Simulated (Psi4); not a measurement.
**SVWN5/def2-SVPD (core potential) run of SnH2Cl2 (SMILES [Cl][SnH2][Cl])**

Aim: the energy change on altering one bond length of SnH2Cl2 at SVWN5/def2-SVPD (core potential), from 2 runs. 

The calculation is run with Psi4 1.11.

1 further run of the same task is left out (set aside as unsound or not needed).

### 1 The structure to begin with

The species is SnH2Cl2 (5 atoms), meant as a singlet with charge 0. As SMILES, `[Cl][SnH2][Cl]`. Geometry: relaxed at PBE0-D4/def2-TZVP.

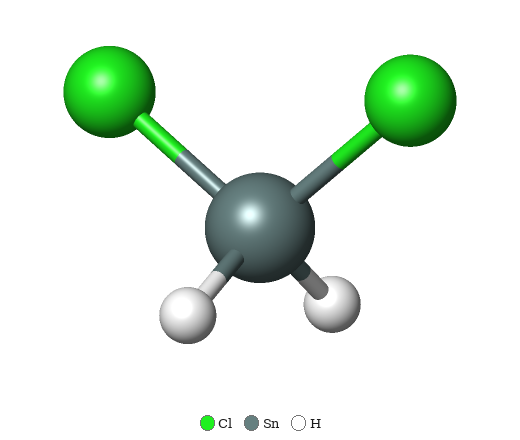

The structure, seen from a chosen angle (chlorine green, tin teal, hydrogen white).

### 2 Energy and forces at SVWN5/def2-SVPD (core potential)

File calc.dat:

```
memory 2200 mb

molecule {
  0 1
  Cl
  Sn 1 R2
  Cl 2 R3 1 A3
  H 2 R4 3 A4 1 D4
  H 2 R5 4 A5 3 D5

  R2 = 2.316205
  R3 = 2.316172
  A3 = 106.52122
  R4 = 1.695273
  A4 = 107.78239
  D4 = 115.44849
  R5 = 1.695154
  A5 = 118.59378
  D5 = -122.69103
  symmetry c1
  no_reorient
  no_com
}

set basis def2-SVPD
set reference rks
set puream true
set e_convergence 1e-09
set d_convergence 1e-08
set scf_type pk
set dft_radial_points 99
set dft_spherical_points 590

e_tot, wfn = gradient('scf', dft_functional={"name": "SVWN5", "x_functionals": {"LDA_X": {}}, "c_functionals": {"LDA_C_VWN": {}}}, return_wfn=True)
```

On the command line:

```bash
psi4 -n 1 calc.dat calc.out
```

calc.out:

```text
Psi4 1.11 release

gradient() will perform analytic gradient computation.

   => Loading Basis Set <=

    Name: DEF2-SVPD
    Role: ORBITAL
    Keyword: BASIS

    !!!  WARNING: ECP capability is in beta. Please check occupations closely.  !!!

         ---------------------------------------------------------
                                   SCF
                              RKS Reference
                        1 Threads,   2098 MiB Core
         ---------------------------------------------------------

  ==> Geometry <==

    Molecular point group: c1
    Full point group: C1

    Geometry (in Angstrom), charge = 0, multiplicity = 1:

       Center              X                  Y                   Z               Mass
    ------------   -----------------  -----------------  -----------------  -----------------
         CL           0.000000651157     0.397444473287    -2.019528162060    34.968852682000
         SN           0.000000651157     0.397444473287     0.296676837940   119.902201630000
         CL           0.000000651157    -1.823103164783     0.955327671575    34.968852682000
         H           -1.457647526885     1.091065005047     0.814463368760     1.007825032230
         H            1.457524871000     1.091041327515     0.814454431209     1.007825032230

  Running in c1 symmetry.

  Rotational constants: A =      0.18156  B =      0.06874  C =      0.05116 [cm^-1]
  Rotational constants: A =   5442.90536  B =   2060.85165  C =   1533.70810 [MHz]
  Nuclear repulsion =  237.041493371458557

  Charge       = 0
  Multiplicity = 1
  Electrons    = 58
  Nalpha       = 29
  Nbeta        = 29

  ==> Algorithm <==

  SCF Algorithm Type is PK.
  DIIS enabled.
  MOM disabled.
  Fractional occupation disabled.
  Guess Type is SAD.
  Energy threshold   = 1.00e-09
  Density threshold  = 1.00e-08
  Integral threshold = 1.00e-12

  ==> Primary Basis <==

  Basis Set: DEF2-SVPD
    Blend: DEF2-SVPD
    Number of shells: 42
    Number of basis functions: 102
    Number of Cartesian functions: 109
    Spherical Harmonics?: true
    Max angular momentum: 2

  Core potential: DEF2-SVPD
    Number of shells: 4
    Number of ECP primitives: 18
    Number of ECP core electrons: 28
    Max angular momentum: 3

  ==> DFT Potential <==

   => LibXC <=

    Version 7.1.2

   => Composite Functional: SVWN5 <=

    Slater exchange
    Vosko, Wilk & Nusair (VWN5)

    Deriv               =              1
    GGA                 =          FALSE
    Meta                =          FALSE

    Exchange Hybrid     =          FALSE
    MP2 Hybrid          =          FALSE

   => Exchange Functionals <=

    1.0000         XC_LDA_X

   => Correlation Functionals <=

    1.0000     XC_LDA_C_VWN

   => LibXC Density Thresholds  <==

    XC_LDA_C_VWN:  1.00E-15
    XC_LDA_X:  1.00E-15

   => Molecular Quadrature <=

    Radial Scheme          =       TREUTLER
    Pruning Scheme         =           NONE
    Nuclear Scheme         =       TREUTLER

    Blocking Scheme        =         OCTREE
    BS radius alpha        =              1
    Pruning alpha          =              1
    Radial Points          =             99
    Spherical Points       =            590
    Total Points           =         279802
    Total Blocks           =           2141
    Max Points             =            256
    Max Functions          =            100
    Weights Tolerance      =       1.00E-15

  ==> Integral Setup <==

  Using in-core PK algorithm.
   Calculation information:
      Number of atoms:                   5
      Number of AO shells:              42
      Number of primitives:             79
      Number of atomic orbitals:       109
      Number of basis functions:       102

      Integral cutoff                 1.00e-12
      Number of threads:                 1

  Performing in-core PK
  Using 27599262 doubles for integral storage.
  We computed 380826 shell quartets total.
  Whereas there are 408156 unique shell quartets.

  ==> DiskJK: Disk-Based J/K Matrices <==

    J tasked:                  Yes
    K tasked:                   No
    wK tasked:                  No
    Memory [MiB]:             1400
    Schwarz Cutoff:          1E-12

  Cached 100.0% of DFT collocation blocks in 0.169 [GiB].

  Minimum eigenvalue in the overlap matrix is 2.2170069029E-03.
  Reciprocal condition number of the overlap matrix is 3.4381631682E-04.
    Using symmetric orthogonalization.

  ==> Pre-Iterations <==

  SCF Guess: Superposition of Atomic Densities via on-the-fly atomic UHF (no occupation information).

   -------------------------
    Irrep   Nso     Nmo
   -------------------------
     A        102     102
   -------------------------
    Total     102     102
   -------------------------

  ==> Iterations <==

                        Total Energy        Delta E     RMS |[F,P]|

   @RKS iter SAD: -1131.46754230473721   -1.13147e+03   0.00000e+00
   @RKS iter   1: -1132.00396403999025   -5.36422e-01   7.30185e-03 ADIIS/DIIS
   @RKS iter   2: -1131.71788272309277    2.86081e-01   1.03595e-02 ADIIS/DIIS
   @RKS iter   3: -1132.36796227743912   -6.50080e-01   8.16152e-04 ADIIS/DIIS
   @RKS iter   4: -1132.36946885956331   -1.50658e-03   5.63763e-04 ADIIS/DIIS
   @RKS iter   5: -1132.37124364667352   -1.77479e-03   1.26454e-04 ADIIS/DIIS
   @RKS iter   6: -1132.37137918264875   -1.35536e-04   2.06768e-05 DIIS
   @RKS iter   7: -1132.37138200091727   -2.81827e-06   6.44491e-06 DIIS
   @RKS iter   8: -1132.37138225133435   -2.50417e-07   2.10916e-06 DIIS
   @RKS iter   9: -1132.37138228067192   -2.93376e-08   4.09304e-07 DIIS
   @RKS iter  10: -1132.37138228191179   -1.23987e-09   1.32680e-08 DIIS
   @RKS iter  11: -1132.37138228191179    0.00000e+00   2.85241e-09 DIIS
  Energy and wave function converged.

  ==> Post-Iterations <==

   Electrons on quadrature grid:
      Ntotal   =   57.9999997023 ; deviation = -2.977e-07

    Orbital Energies [Eh]
    ---------------------

    Doubly Occupied:

       1A   -100.288609     2A   -100.288587     3A     -9.148303
       4A     -9.148281     5A     -7.013050     6A     -7.013033
       7A     -7.005197     8A     -7.005182     9A     -7.004742
      10A     -7.004735    11A     -4.938789    12A     -3.324744
      13A     -3.322796    14A     -3.318810    15A     -1.002438
      16A     -0.999274    17A     -0.995036    18A     -0.992893
      19A     -0.992390    20A     -0.754930    21A     -0.736731
      22A     -0.506798    23A     -0.359405    24A     -0.356615
      25A     -0.354329    26A     -0.299086    27A     -0.295584
      28A     -0.290782    29A     -0.284143

    Virtual:

      30A     -0.099029    31A     -0.069121    32A     -0.047905
      33A      0.001772    34A      0.001801    35A      0.052524
      36A      0.059010    37A      0.059998    38A      0.060028
      39A      0.071279    40A      0.080492    41A      0.089027
      42A      0.104171    43A      0.113300    44A      0.113386
      45A      0.129659    46A      0.130876    47A      0.138019
      48A      0.139908    49A      0.187081    50A      0.202827
      51A      0.207985    52A      0.211553    53A      0.224760
      54A      0.243422    55A      0.255892    56A      0.256878
      57A      0.284189    58A      0.284617    59A      0.292894
      60A      0.301568    61A      0.319313    62A      0.322132
      63A      0.334528    64A      0.394812    65A      0.419630
      66A      0.438918    67A      0.450327    68A      0.531651
      69A      0.545372    70A      0.558518    71A      0.567032
      72A      0.595676    73A      0.762816    74A      0.765555
      75A      0.799908    76A      0.874191    77A      0.908143
      78A      0.912523    79A      0.913039    80A      0.918620
      81A      0.938732    82A      0.940320    83A      0.946387
      84A      0.947175    85A      0.996501    86A      1.002700
      87A      1.013964    88A      1.040503    89A      1.045673
      90A      1.066889    91A      1.331226    92A      1.344463
      93A      1.577767    94A      1.594199    95A      1.634332
      96A      1.646488    97A      1.784822    98A      1.910721
      99A     15.361390   100A     15.364975   101A     15.478844
     102A     51.876065

    Final Occupation by Irrep:
              A
    DOCC [    29 ]
    NA   [    29 ]
    NB   [    29 ]

  @RKS Final Energy: -1132.37138228191179

   => Energetics <=

    Nuclear Repulsion Energy =            237.0414933714585572
    One-Electron Energy =               -2119.8593834626117314
    Two-Electron Energy =                 822.3346263572716452
    DFT Exchange-Correlation Energy =     -71.8881185480301497
    Empirical Dispersion Energy =           0.0000000000000000
    VV10 Nonlocal Energy =                  0.0000000000000000
    Total Energy =                      -1132.3713822819117922

Computation Completed

Properties will be evaluated at   0.000000,   0.000000,   0.000000 [a0]

Properties computed using the SCF density matrix

 Multipole Moments:

 ------------------------------------------------------------------------------------
     Multipole            Electronic (a.u.)      Nuclear  (a.u.)        Total (a.u.)
 ------------------------------------------------------------------------------------

 L = 1.  Multiply by 2.5417464519 to convert [e a0] to [Debye]
 Dipole X            :          0.0002106           -0.0001629            0.0000477
 Dipole Y            :         25.9821835          -25.1528462            0.8293373
 Dipole Z            :         19.3946522          -18.7755631            0.6190892
 Magnitude           :                                                    1.0349260

 ------------------------------------------------------------------------------------

	total time  =          6 seconds =       0.10 minutes

         ------------------------------------------------------------
                                   SCF GRAD
         ------------------------------------------------------------

  ==> Geometry <==

    Molecular point group: c1
    Full point group: C1

    Geometry (in Angstrom), charge = 0, multiplicity = 1:

       Center              X                  Y                   Z               Mass
    ------------   -----------------  -----------------  -----------------  -----------------
         CL           0.000000651157     0.397444473287    -2.019528162060    34.968852682000
         SN           0.000000651157     0.397444473287     0.296676837940   119.902201630000
         CL           0.000000651157    -1.823103164783     0.955327671575    34.968852682000
         H           -1.457647526885     1.091065005047     0.814463368760     1.007825032230
         H            1.457524871000     1.091041327515     0.814454431209     1.007825032230

  Nuclear repulsion =  237.041493371458557

  ==> Basis Set <==

  Basis Set: DEF2-SVPD
    Blend: DEF2-SVPD
    Number of shells: 42
    Number of basis functions: 102
    Number of Cartesian functions: 109
    Spherical Harmonics?: true
    Max angular momentum: 2

  Core potential: DEF2-SVPD
    Number of shells: 4
    Number of ECP primitives: 18
    Number of ECP core electrons: 28
    Max angular momentum: 3

  ==> DirectJKGrad: Integral-Direct SCF Gradients <==

    Gradient:                    1
    J tasked:                  Yes
    K tasked:                   No
    wK tasked:                  No
    Integrals threads:           1
    Schwarz Cutoff:          1E-12

  ==> DFT Potential <==

   => LibXC <=

    Version 7.1.2

   => Composite Functional: SVWN5 <=

    Slater exchange
    Vosko, Wilk & Nusair (VWN5)

    Deriv               =              1
    GGA                 =          FALSE
    Meta                =          FALSE

    Exchange Hybrid     =          FALSE
    MP2 Hybrid          =          FALSE

   => Exchange Functionals <=

    1.0000         XC_LDA_X

   => Correlation Functionals <=

    1.0000     XC_LDA_C_VWN

   => LibXC Density Thresholds  <==

    XC_LDA_C_VWN:  1.00E-15
    XC_LDA_X:  1.00E-15

   => Molecular Quadrature <=

    Radial Scheme          =       TREUTLER
    Pruning Scheme         =           NONE
    Nuclear Scheme         =       TREUTLER

    Blocking Scheme        =         OCTREE
    BS radius alpha        =              1
    Pruning alpha          =              1
    Radial Points          =             99
    Spherical Points       =            590
    Total Points           =         279802
    Total Blocks           =           2141
    Max Points             =            256
    Max Functions          =            100
    Weights Tolerance      =       1.00E-15

  -Total Gradient:
     Atom            X                  Y                   Z
    ------   -----------------  -----------------  -----------------
       1       -0.000000169865     0.000133674914     0.008493733373
       2        0.000028593184    -0.006875939756    -0.005124871382
       3       -0.000000076874     0.008191596644    -0.002289542515
       4        0.003123568104    -0.000723047067    -0.000538517161
       5       -0.003151926420    -0.000736446272    -0.000548389965

	total time  =          4 seconds =       0.07 minutes

    Psi4 run time: 0:00:10.12
```

It took 11 s on 1 thread of Intel Xeon 6975P-C (Granite Rapids), shared host; peak memory 0.6 GiB.

[end of part 1 of 2]
